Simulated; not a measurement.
# States layer by layer in antimonene bilayer

The density of states of antimonene bilayer, projected onto the atoms of each layer (PBEsol-D3(BJ), 12 × 12 k-points in the plane). Symbols along the top name the layers, the dashed line is the valence edge. The brightest or darkest 1 % of values share one colour.

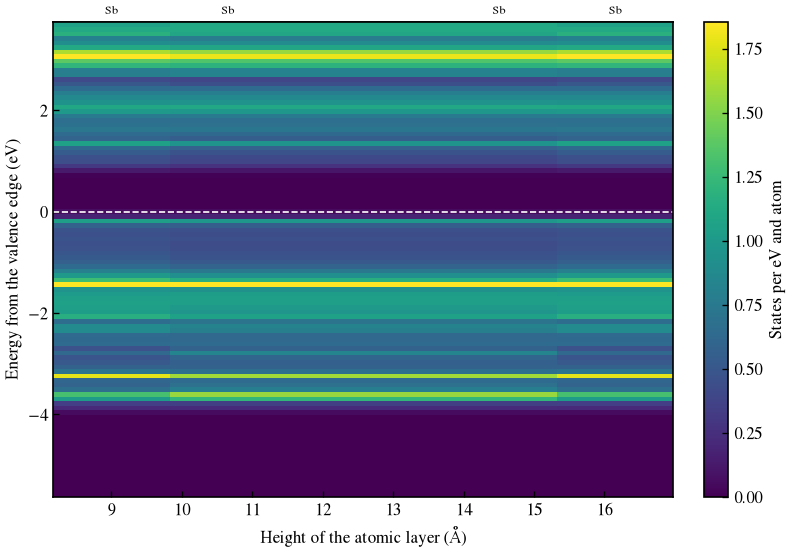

On this mesh of k-points the gap is 0.66 eV, and no layer has states in it. Only some of the empty bands were computed, so the map stops below the last of them and may lack states near its top. Spin–orbit coupling is left out. The sheet is a model: the run doesn't tell whether it can be made.

Measured cost: 17 s on 4 threads of Arm Neoverse V2, shared host (SCF, bands and DOS, PBEsol-D3(BJ), Sb, 4 atoms, k-mesh 12×12×1, cutoff 420 eV).
